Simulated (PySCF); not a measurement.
# Run report: BF3, geometry relaxation

BF3, SMILES FB(F)F, computed with PBE0-D3(BJ)/def2-SVP geometry optimisation, gas phase (PySCF 2.14.0).

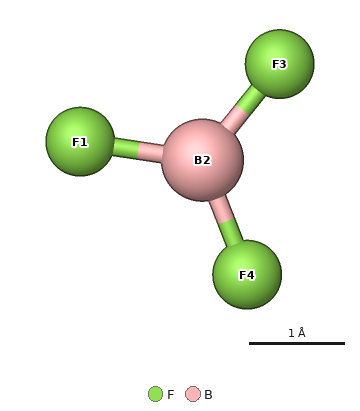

Figure 1. The structure as given in the input (ball-and-stick view, seen on its broad side; atoms are numbered from 1 in the order of the input). Bond lengths as drawn: B–F 1.30 Å.

The input
```
{"job": {"xc": "PBE0", "basis": "def2-SVP", "d3": "d3bj", "grid": 1, "kind": "geom"}, "charge": 0, "multiplicity": 1}
F      1.174811    -0.563352     0.044905
B      0.005117     0.002333    -0.011412
F     -1.069634    -0.728676    -0.051565
F     -0.089827     1.299241    -0.027636
```

The first line tells a small driver script what to run in PySCF; the rest is the geometry in Å.

Launched with:
```bash
OMP_NUM_THREADS=1 python <driver script> task.json out
```

What the program printed
```
step   0  E = -323.99425642  max force = 0.011156
step   1  E = -323.99458025  max force = 0.001207
step   2  E = -323.99460086  max force = 0.000319
step   3  E = -323.99431555  max force = 0.010945
step   4  E = -323.99465161  max force = 0.004914
step   5  E = -323.99467880  max force = 0.001467
step   6  E = -323.99465151  max force = 0.000307
step   7  E = -323.99468083  max force = 0.000669
step   8  E = -323.99467768  max force = 0.000357
step   9  E = -323.99468189  max force = 0.000372
optimisation converged
```

Trajectory as extended XYZ (Å, eV, eV/Å), 10 frames, from step=0 to step=9
```
4
Properties=species:S:1:pos:R:3:forces:R:3 step=0 energy=-8816.33278
F     1.1748   -0.5634    0.0449    0.5309  -0.2340   0.0252
B     0.0051    0.0023   -0.0114    0.0080   0.0006   0.0059
F    -1.0696   -0.7287   -0.0516   -0.4971  -0.3403  -0.0247
F    -0.0898    1.2992   -0.0276   -0.0418   0.5737  -0.0064
4
Properties=species:S:1:pos:R:3:forces:R:3 step=1 energy=-8816.34159
F     1.1920   -0.5530    0.0491   -0.0579   0.0302  -0.0045
B     0.0050    0.0016   -0.0109    0.0016   0.0020  -0.0026
F    -1.0704   -0.7482   -0.0605    0.0587   0.0299   0.0019
F    -0.1058    1.3084   -0.0229   -0.0024  -0.0621   0.0052
4
Properties=species:S:1:pos:R:3:forces:R:3 step=2 energy=-8816.34215
F     1.1966   -0.5411    0.0444   -0.0121   0.0164  -0.0067
B     0.0050    0.0018   -0.0111    0.0000  -0.0039   0.0009
F    -1.0618   -0.7584   -0.0636    0.0142   0.0007  -0.0007
F    -0.1191    1.3065   -0.0150   -0.0021  -0.0132   0.0065
4
Properties=species:S:1:pos:R:3:forces:R:3 step=3 energy=-8816.33439
F     1.2596   -0.3329   -0.0590    0.5628  -0.1759  -0.0302
B     0.0044    0.0029   -0.0124   -0.0209  -0.0077   0.0122
F    -0.9152   -0.9116   -0.1193   -0.3832  -0.3389  -0.0286
F    -0.3283    1.2510    0.1450   -0.1587   0.5226   0.0466
4
Properties=species:S:1:pos:R:3:forces:R:3 step=4 energy=-8816.34353
F     1.2335   -0.4382   -0.0099    0.2126  -0.0906  -0.0119
B     0.0047    0.0022   -0.0117   -0.0036  -0.0002  -0.0012
F    -0.9905   -0.8403   -0.0867   -0.1716  -0.1619  -0.0161
F    -0.2269    1.2852    0.0630   -0.0374   0.2527   0.0292
4
Properties=species:S:1:pos:R:3:forces:R:3 step=5 energy=-8816.34427
F     1.2217   -0.4776    0.0156    0.0699  -0.0018  -0.0186
B     0.0048    0.0027   -0.0117    0.0001  -0.0185   0.0076
F    -1.0170   -0.8127   -0.0789   -0.0690  -0.0551  -0.0083
F    -0.1887    1.2965    0.0297   -0.0010   0.0755   0.0193
4
Properties=species:S:1:pos:R:3:forces:R:3 step=6 energy=-8816.34353
F     1.2137   -0.4999    0.0329   -0.0046  -0.0040  -0.0152
B     0.0042    0.0014   -0.0109    0.0048   0.0140  -0.0042
F    -1.0356   -0.7941   -0.0747    0.0151   0.0029   0.0035
F    -0.1616    1.3014    0.0075   -0.0153  -0.0129   0.0158
4
Properties=species:S:1:pos:R:3:forces:R:3 step=7 energy=-8816.34433
F     1.2216   -0.4787    0.0181    0.0344  -0.0095  -0.0175
B     0.0045    0.0020   -0.0114    0.0005   0.0020   0.0004
F    -1.0198   -0.8117   -0.0791   -0.0255  -0.0266  -0.0026
F    -0.1856    1.2973    0.0271   -0.0094   0.0341   0.0197
4
Properties=species:S:1:pos:R:3:forces:R:3 step=8 energy=-8816.34424
F     1.2208   -0.4823    0.0209    0.0047   0.0040  -0.0183
B     0.0045    0.0020   -0.0113   -0.0029  -0.0021   0.0003
F    -1.0225   -0.8094   -0.0788    0.0029  -0.0030  -0.0003
F    -0.1821    1.2985    0.0239   -0.0048   0.0011   0.0183
4
Properties=species:S:1:pos:R:3:forces:R:3 step=9 energy=-8816.34436
F     1.2219   -0.4789    0.0181    0.0182  -0.0030  -0.0178
B     0.0045    0.0020   -0.0114   -0.0004   0.0011   0.0002
F    -1.0200   -0.8119   -0.0792   -0.0108  -0.0143  -0.0015
F    -0.1856    1.2976    0.0271   -0.0069   0.0161   0.0191
```

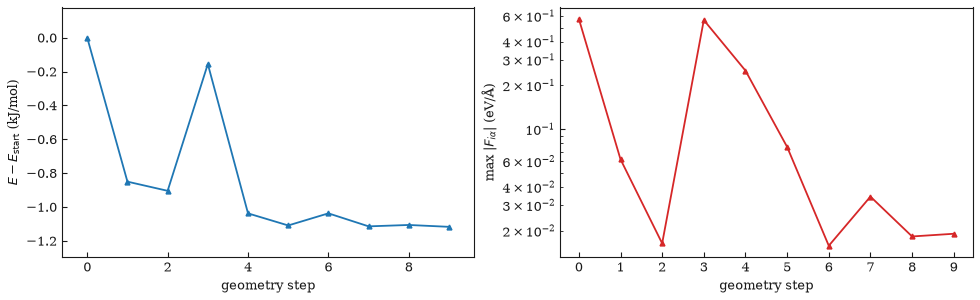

Figure 2. Progress of the relaxation, step by step (steps are counted from 0). F3 moves most after the best rigid fit: 0.010 Å. Largest moves by element: F 0.010 Å, B 0.001 Å. Distances before and after: B2–F3 1.300 → 1.310 Å. After 9 geometry steps the energy has fallen by 1.12 kJ/mol. The largest force component goes from 0.57 to 0.019 eV/Å. (Atoms are counted from 1 in the order of the input.)

Key numbers

| quantity | value |
| --- | --- |
| outcome | converged |
| total energy | −323.994682 hartree |
| dipole moment | 0.00 D |
| point group | D3h |
| hardware | 1 CPU thread, shared host |
| wall time | 6.9 s |
| peak memory | 0.29 GiB |

Hardware: one thread of AMD EPYC 7B13. The machine was shared with other jobs.
